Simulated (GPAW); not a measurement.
# Ballistic transport through an Al chain with one Si atom in line, from relaxation to T(E)

Aim: the conductance of an Al chain with one Si atom in line after relaxation, and whether geometry, basis or functional moves it most.

Main program and level: GPAW 26.7.0; GPAW LCAO, PAW setups; relaxation of the junction within the symmetry of its start, lead ends held, in the first sound run; inputs show where later runs differ.

### 1. The structure

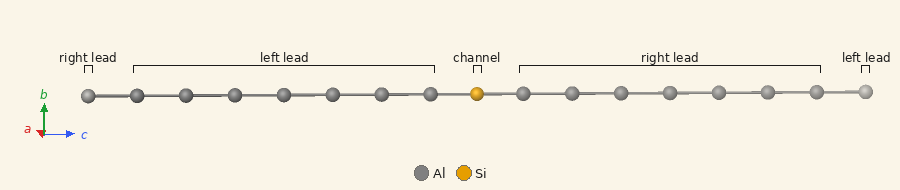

The cell as given, from the side, with the c axis across the page (aluminium grey, silicon orange). Some periodic images of atoms are drawn too.

The cell holds 15 atoms: 14 Al and 1 Si. Its edges and angles: a = 9.000 Å, b = 9.000 Å, c = 35.748 Å, α = 90.0°, β = 90.0°, γ = 90.0°. Regions: left lead, 7 atoms (7 Al); channel, 1 atom (1 Si); right lead, 7 atoms (7 Al). Vacuum lies along a and b. The structure is stacked along c, and the current runs across the ab planes.

### 2. Relaxation

Transmission follows bond lengths closely, so the atoms between the held lead ends are relaxed first, within whatever symmetry the start has.

The input, run.py:

```python
import json
from ase import Atoms
from ase.constraints import FixAtoms
from ase.optimize import BFGS
from gpaw import GPAW, FermiDirac

device = Atoms(
    ['Al', 'Al', 'Al', 'Al', 'Al', 'Al', 'Al', 'Si', 'Al', 'Al', 'Al', 'Al', 'Al', 'Al', 'Al'],
    positions=[
        [4.50000, 4.50000, 1.20000],
        [4.50000, 4.50000, 3.60000],
        [4.50000, 4.50000, 6.00000],
        [4.50000, 4.50000, 8.40000],
        [4.50000, 4.50000, 10.80000],
        [4.50000, 4.50000, 13.20000],
        [4.50000, 4.50000, 15.60000],
        [4.50000, 4.50000, 17.87390],
        [4.50000, 4.50000, 20.14780],
        [4.50000, 4.50000, 22.54780],
        [4.50000, 4.50000, 24.94780],
        [4.50000, 4.50000, 27.34780],
        [4.50000, 4.50000, 29.74780],
        [4.50000, 4.50000, 32.14780],
        [4.50000, 4.50000, 34.54780]],
    cell=[[9.0, 0.0, 0.0], [0.0, 9.0, 0.0], [0.0, 0.0, 35.7478]],
    pbc=True)

device.set_constraint(FixAtoms([0, 1, 2, 3, 4, 5, 9, 10, 11, 12, 13, 14]))
device.calc = GPAW(mode='lcao', basis='dzp', xc='PBE', h=0.18,
                   kpts={'size': (1, 1, 2), 'gamma': True},
                   symmetry={'tolerance': 1e-3, 'extra_ids': [1, 1, 1, 1, 1, 1, 0, 0, 0, 1, 1, 1, 1, 1, 1]},
                   occupations=FermiDirac(0.1), maxiter=250,
                   mixer=dict(beta=0.1, nmaxold=8, weight=100.0),
                   convergence=dict(density=0.0001), txt='relax.txt')
path = []
opt = BFGS(device, maxstep=0.15)
opt.attach(lambda: path.append((device.get_potential_energy(), device.positions.tolist(), device.get_forces().tolist())))
relaxed = bool(opt.run(fmax=0.05, steps=50))
json.dump(dict(relaxed=relaxed, path=path, positions=device.positions.tolist(), moments=device.get_magnetic_moments().tolist(),
               forces=device.get_forces(apply_constraint=False).tolist()), open('result.json', 'w'))
```

On the command line:

```console
$ OMP_NUM_THREADS=1 OPENBLAS_NUM_THREADS=1 python run.py
```

What it wrote:

```text
Step          Energy          fmax
BFGS:    0      -28.316105        0.622781
BFGS:    1      -28.325716        0.457363
BFGS:    2      -28.336492        0.018743
```

Elapsed: 2.8 min, on 1 thread of Arm Neoverse V1, shared host; peak memory 1.6 GiB.

Relaxation path:

| step | energy less that of the first step (eV) | largest force (eV/Å) |
| --- | --- | --- |
| 1 | 0.0000 | 0.6228 |
| 2 | -0.0098 | 0.4574 |
| 3 | -0.0211 | 0.0187 |

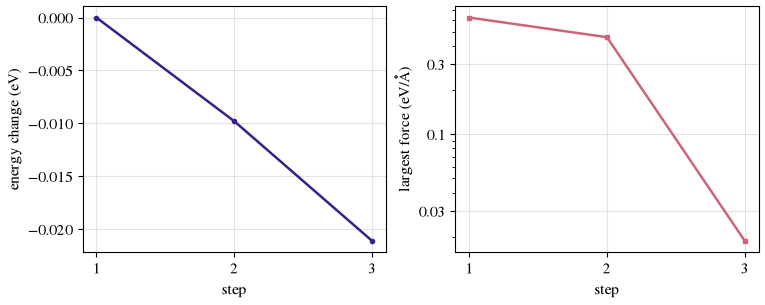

Energy and largest force along the relaxation.

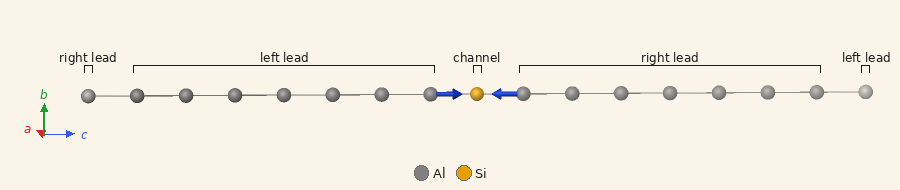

Displacements in the relaxation, exaggerated; the longest in the cell stands for 0.03 Å. Some periodic images of atoms are drawn too.

The atoms that moved most (Å):

| atom | dx | dy | dz | length |
| --- | --- | --- | --- | --- |
| Al7 | 0.000 | 0.000 | 0.033 | 0.033 |
| Al9 | 0.000 | 0.000 | -0.033 | 0.033 |

The relaxation lowered the energy of the cell by 0.0211 eV (energies extrapolated to zero smearing; the optimiser's log prints free energies). The largest force left on a free atom is 0.019 eV/Å.

### 3. Double-zeta polarised basis

The script solves lead and junction separately, takes H and S in the orbital basis, and joins semi-infinite leads through their self-energies; the dzp basis is the working standard.

This step: GPAW LCAO, PAW setups; Landauer transmission from Green's functions with principal layers (ASE), zero bias (GPAW 26.7.0).

The input, run.py:

```python
import json
import numpy as np
from ase import Atoms
from ase.transport.calculators import TransportCalculator
from gpaw import GPAW, FermiDirac
from gpaw.lcao.tools import get_lcao_hamiltonian
from scipy.linalg import eigh

# The junction with lead layers at both ends, along the third cell vector
device = Atoms(
    ['Al', 'Al', 'Al', 'Al', 'Al', 'Al', 'Al', 'Si', 'Al', 'Al', 'Al', 'Al', 'Al', 'Al', 'Al'],
    positions=[
        [4.50000, 4.50000, 1.20000],
        [4.50000, 4.50000, 3.60000],
        [4.50000, 4.50000, 6.00000],
        [4.50000, 4.50000, 8.40000],
        [4.50000, 4.50000, 10.80000],
        [4.50000, 4.50000, 13.20000],
        [4.50000, 4.50000, 15.63350],
        [4.50000, 4.50000, 17.87390],
        [4.50000, 4.50000, 20.11430],
        [4.50000, 4.50000, 22.54780],
        [4.50000, 4.50000, 24.94780],
        [4.50000, 4.50000, 27.34780],
        [4.50000, 4.50000, 29.74780],
        [4.50000, 4.50000, 32.14780],
        [4.50000, 4.50000, 34.54780]],
    cell=[[9.0, 0.0, 0.0], [0.0, 9.0, 0.0], [0.0, 0.0, 35.7478]],
    pbc=True)

# One principal layer of the lead: the first 4 atoms of the device
lead = Atoms(
    ['Al', 'Al', 'Al', 'Al'],
    positions=[
        [4.50000, 4.50000, 1.20000],
        [4.50000, 4.50000, 3.60000],
        [4.50000, 4.50000, 6.00000],
        [4.50000, 4.50000, 8.40000]],
    cell=[[9.0, 0.0, 0.0], [0.0, 9.0, 0.0], [0.0, 0.0, 9.6]],
    pbc=True)

settings = dict(mode='lcao', basis='dzp', xc='PBE', h=0.2,
                occupations=FermiDirac(0.1), maxiter=250,
                mixer=dict(beta=0.1, nmaxold=8, weight=100.0),
                convergence=dict(density=0.0001))
energies = np.arange(-2, 2 + 1e-9, 0.025)
eta = 0.0001
n1, n2 = 1, 1
# k and -k transmit alike, so half of the mesh across the current serves
mesh = [(i, j) for i in range(n1) for j in range(n2) if (i, j) <= (-i % n1, -j % n2)]
weights = np.array([1 if (i, j) == (-i % n1, -j % n2) else 2 for i, j in mesh]) / (n1 * n2)


def ground_state(atoms, size, txt):
    atoms.calc = GPAW(kpts={'size': size, 'gamma': True}, symmetry={'tolerance': 1e-3}, txt=txt, **settings)
    atoms.get_potential_energy()
    return atoms.calc.get_fermi_level()


def blocks(atoms, fermi, points, nz, cells):
    """H - E_F S and S between cell 0 and the cells above it, at each point across the current."""
    kz = np.arange(nz) / nz
    calc = atoms.calc.fixed_density(kpts=[(*k, z) for k in points for z in kz], symmetry='off', txt=None)
    H, S = get_lcao_hamiltonian(calc)
    H = (H - fermi * S).reshape(len(H), len(points), nz, *S.shape[1:])
    S = S.reshape(H.shape[1:])
    phases = [np.exp(-2j * np.pi * kz * R) / nz for R in cells]
    return [(np.einsum('skzij,z->ksij', H, p), np.einsum('kzij,z->kij', S, p)) for p in phases]


def pair(a, b):
    return np.block([[a, b], [b.T.conj(), a]])


def count_channels(h, s, cells, nk=240):
    """Half the number of times that the lead's bands cross each energy, unfolded to its shortest repeat."""
    b = len(h) // cells
    bands = []
    for k in (np.arange(nk + 1) + 0.5) / nk:
        hk, sk = h[:b, :b].copy(), s[:b, :b].copy()
        for R in range(1, cells):
            phase, block = np.exp(2j * np.pi * k * R), slice(R * b, (R + 1) * b)
            hk += h[:b, block] * phase + (h[:b, block] * phase).T.conj()
            sk += s[:b, block] * phase + (s[:b, block] * phase).T.conj()
        w, u = eigh(sk)
        x = u[:, w > 1e-5] / w[w > 1e-5]**0.5  # drop near-dependent combinations
        bands.append(np.r_[eigh(x.T.conj() @ hk @ x, eigvals_only=True), [1e9] * (w <= 1e-5).sum()])
    below = np.array(bands)[:, :, None] < energies
    return (below[1:] != below[:-1]).sum((0, 1)) / 2


fermi_lead = ground_state(lead, (1, 1, 12), 'lead.txt')
fermi_device = ground_state(device, (1, 1, 2), 'device.txt')
T, channels, eigen, tail, misfit, shifts = [], [], [], 0.0, 0.0, []
for first in range(0, len(mesh), 493):
    points = [(i / n1, j / n2) for i, j in mesh[first:first + 493]]
    (H0k, S0k), (H1k, S1k), (H2k, _) = blocks(lead, fermi_lead, points, 5, range(3))
    [(Hk, Sk)] = blocks(device, fermi_device, points, 2, [0])
    tail = max(tail, abs(H2k).max())
    for H0, S0, H1, S1, H, S in zip(H0k, S0k, H1k, S1k, Hk, Sk):
        n = len(S0)
        # Shift the lead onto the potential of the device's first layer
        shift = ((H[:, 0, 0] - H0[:, 0, 0]) / S0[0, 0]).real.mean()
        shifts.append(shift)
        misfit = max(misfit, abs(H[:, :n, :n] - H0 - shift * S0).max())
        Tk, Ck, Ek = [], [], []
        for s in range(len(H)):
            t = s % len(H0)  # a lead without moments serves both spins
            h1, s1 = pair(H0[t] + shift * S0, H1[t] + shift * S1), pair(S0, S1)
            leads = dict(h1=h1, s1=s1, energies=energies, eta=eta, eta1=eta, eta2=eta)
            calc = TransportCalculator(h=H[s], s=S, eigenchannels=3, **leads)
            Tk.append(calc.get_transmission())
            Ek.append(np.sort(calc.eigenchannels_ne, axis=0)[::-1])
            Ck.append(count_channels(h1, s1, 8))
        T.append(Tk)
        channels.append(Ck)
        eigen.append(Ek)
T, channels = np.array(T), np.array(channels)
mean, open_channels = np.einsum('kse,k->se', T, weights), np.einsum('kse,k->se', channels, weights)

print(f'basis functions: device {len(S)}, principal layer {n}')
print(f'Fermi level: lead {fermi_lead:.4f} eV, device {fermi_device:.4f} eV; lead shifted by {np.mean(shifts):.4f} eV')
print(f'largest coupling past the next layer {tail:.2e} eV, largest misfit of the first layer {misfit:.3f} eV')
print('  E-E_F (eV)   ' + 'T (one spin)  channels')
for e, t, c in zip(energies, mean.T, open_channels.T):
    print(f'{e:10.3f}  ', *[f'{x:11.4e}' for x in t], *[f'{x:9.4f}' for x in c])

kT = 8.617333e-5 * 300
fine = np.linspace(energies[0], energies[-1], 4001)
both = np.exp(np.interp(fine, energies, np.log(np.maximum(mean.sum(0) * 2 / len(mean), 1e-30))))
fermi = lambda mu: 1 / (1 + np.exp(np.clip((fine - mu) / kT, -200, 200)))
slope = fermi(0) * (1 - fermi(0)) / kT
G = np.trapezoid(both * slope, fine) / 2
seebeck = -np.trapezoid(both * slope * fine, fine) / (2 * G * 300) * 1e6
print(f'conductance at 300 K: {G:.5g} G0 a cell; thermopower {seebeck:.4g} uV/K')
bias = [0.1, 0.2, 0.5, 1.0, 1.5, 2.0]
current = [38.74 * np.trapezoid(both * (fermi(V / 2) - fermi(-V / 2)), fine) for V in bias]
for V, I in zip(bias, current):
    print(f'current from the zero-bias T(E) at {V} V: {I:.5g} uA')
zero = abs(energies).argmin()
json.dump(dict(energies=energies.tolist(), T=mean.tolist(), channels=open_channels.tolist(), G=G, seebeck=seebeck,
               bias=bias, current=current, tail=tail, misfit=misfit, shift=np.mean(shifts), n_device=len(S), n_lead=n,
               fermi=[fermi_lead, fermi_device], energy=device.get_potential_energy(),
               moments=device.get_magnetic_moments().tolist(), mesh=mesh, weights=weights.tolist(),
               T_k=T[:, :, zero].tolist(), eigen=np.array(eigen[0]).tolist()), open('result.json', 'w'))
```

What it wrote:

```text
basis functions: device 195, principal layer 52
Fermi level: lead -3.1259 eV, device -3.1736 eV; lead shifted by -0.0002 eV
largest coupling past the next layer 1.42e-15 eV, largest misfit of the first layer 0.015 eV
  E-E_F (eV)   T (one spin)  channels
    -2.000    8.0973e-01    1.0000
    -1.975    8.0110e-01    1.0000
    -1.950    7.9196e-01    1.0000
    -1.925    7.8227e-01    1.0000
    -1.900    7.7197e-01    1.0000
    -1.875    7.6102e-01    1.0000
    -1.850    7.4935e-01    1.0000
    -1.825    7.3691e-01    1.0000
    -1.800    7.2361e-01    1.0000
    -1.775    7.0939e-01    1.0000
    -1.750    6.9414e-01    1.0000
    -1.725    6.7777e-01    1.0000
    -1.700    6.6017e-01    1.0000
    -1.675    6.4121e-01    1.0000
    -1.650    6.2075e-01    1.0000
    -1.625    5.9861e-01    1.0000
[...]
1.825    2.8245e+00    3.0000
     1.850    2.8286e+00    3.0000
     1.875    2.8325e+00    3.0000
     1.900    2.8362e+00    3.0000
     1.925    2.8397e+00    3.0000
     1.950    2.8431e+00    3.0000
     1.975    2.8464e+00    3.0000
     2.000    2.8494e+00    3.0000
conductance at 300 K: 1.4892 G0 a cell; thermopower -1.589 uV/K
current from the zero-bias T(E) at 0.1 V: 11.511 uA
current from the zero-bias T(E) at 0.2 V: 22.861 uA
current from the zero-bias T(E) at 0.5 V: 54.296 uA
current from the zero-bias T(E) at 1.0 V: 88.817 uA
current from the zero-bias T(E) at 1.5 V: 116.24 uA
current from the zero-bias T(E) at 2.0 V: 148.96 uA
```

The job ended after 69 s (1 thread; peak memory 1.2 GiB).

Numbers from this step:

- conductance: 1.489 G₀
- thermopower: -1.589 μV/K
- largest coupling past the next principal layer: 1.42e-15 eV
- largest misfit of the first principal layer: 0.01467 eV
- shift that aligns the lead: -1.67e-4 eV
- basis functions of the junction: 195
- basis functions of a principal layer: 52
- transmission at the Fermi level (one spin): 1.499
- open channels of the lead at the Fermi level (one spin): 2

One spin. Transmission, zone mean against energy, zero at the Fermi level:

```
energy (eV)  transmission, zone mean
     -2.000                    0.810
     -1.500                    0.455
     -1.000                  3.5e-11
     -0.500                  2.2e-11
      0.000                     1.50
      0.500                     1.38
      1.000                     2.34
      1.500                     2.75
      2.000                     2.85
```

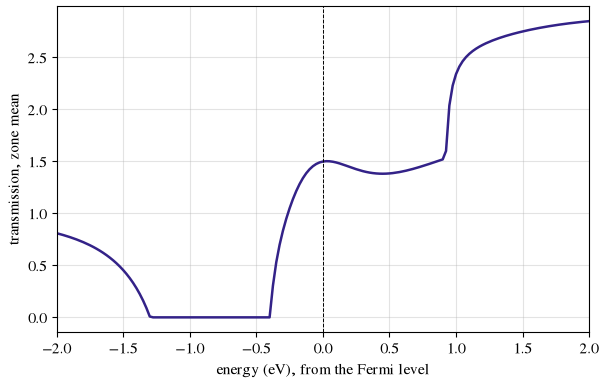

Transmission, zone mean against energy.

Crossings of the lead's bands, unfolded to its shortest repeat. Open channels, zone mean against energy, zero at the Fermi level:

| energy (eV) | open channels, zone mean |
| --- | --- |
| -2.0000 | 1 |
| -1.7500 | 1 |
| -1.5000 | 1 |
| -1.2500 | 0 |
| -1.0000 | 0 |
| -0.7500 | 0 |
| -0.5000 | 0 |
| -0.2500 | 2 |
| 0.0000 | 2 |
| 0.2500 | 2 |
| 0.5000 | 2 |
| 0.7500 | 2 |
| 1.0000 | 3 |
| 1.2500 | 3 |
| 1.5000 | 3 |
| 1.7500 | 3 |
| 2.0000 | 3 |

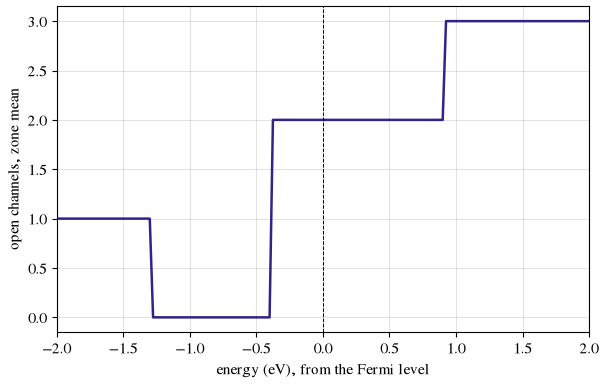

Open channels, zone mean, plotted against energy.

Not self-consistent under bias; the bias window is split evenly. Current through one cell, from the zero-bias transmission against bias:

| bias (V) | current through one cell, from the zero-bias transmission (μA) |
| --- | --- |
| 0.100 | 11.5 |
| 0.200 | 22.9 |
| 0.500 | 54.3 |
| 1.000 | 88.8 |
| 1.500 | 116 |
| 2.000 | 149 |

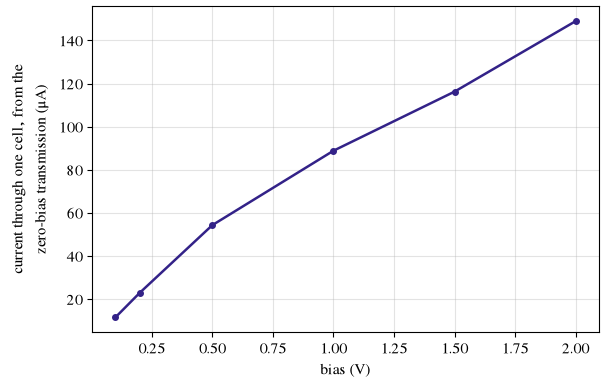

Current through one cell, from the zero-bias transmission, plotted against bias.

Table of transmission of the three most open eigenchannels by energy, zero at the Fermi level:

```
energy (eV)  channel 1  channel 2  channel 3
     -2.000      0.810    2.4e-12          0
     -1.800      0.724    2.3e-12          0
     -1.600      0.575    2.2e-12          0
     -1.400      0.281    2.1e-12          0
     -1.200     1.3e-9    2.1e-12          0
     -1.000    3.3e-11    2.1e-12          0
     -0.800    4.6e-12    2.5e-12          0
     -0.600    4.1e-12    4.1e-12    1.7e-12
     -0.400     2.5e-6     2.5e-6    1.2e-12
     -0.200      0.607      0.607    1.1e-12
      0.000      0.749      0.749    1.1e-12
      0.200      0.724      0.724    1.6e-12
      0.400      0.692      0.692    5.1e-12
      0.600      0.702      0.702    1.0e-10
      0.800      0.738      0.738     1.4e-8
      1.000      0.781      0.781      0.777
      1.200      0.975      0.823      0.823
      1.400      0.998      0.859      0.859
      1.600      0.997      0.891      0.891
      1.800      0.989      0.916      0.916
      2.000      0.979      0.935      0.935
```

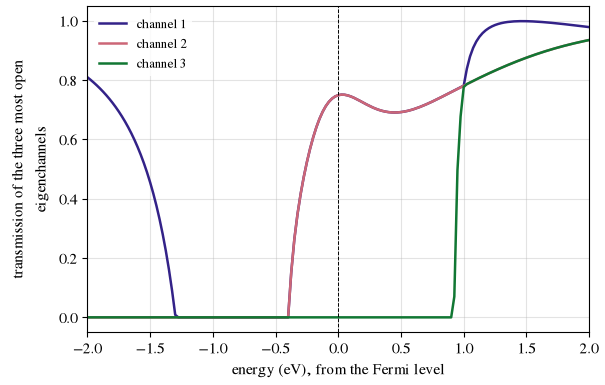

Transmission of the three most open eigenchannels, plotted against energy.

Couplings past the next layer reach 1.4e-15 eV, small enough to drop; the matrix elements of the cell's first layer differ from the bulk lead's by up to 0.015 eV. That layer keeps its own values in the calculation, and only beyond it is the lead taken as perfect. The Fermi levels of lead and junction count from different zeros of potential, one for each periodic cell; with both set to zero, the small remaining shift is what aligns them. By hand: G = 1.489 × 77.48 μS = 115 μS, a resistance of 8.67 kΩ; at 0.1 V a linear junction would pass 11.5 μA, and the integral over the bias window gives 11.5 μA. Mott's formula, S = -(π²/3)(k_B²T/e) d ln T/dE, has the prefactor 7.33 μV/K·eV at 300 K; T = 1.490 at -0.025 eV and 1.502 at 0.025 eV give a slope of 0.162 per eV and S = -1.19 μV/K, beside -1.59 μV/K from the thermal integral, which interpolates the same grid.

(Part 1 of 3 ends here.)

[Logs are printed without paths, hosts, clocks, repeated set-up lines and the standing remarks that a program may print on its own settings, such as how far it seeks lower states.]

[Hosts, paths, dates, database ids (printed as entryN), source tags and the programs' standing remarks are cut or masked in the printed files.]
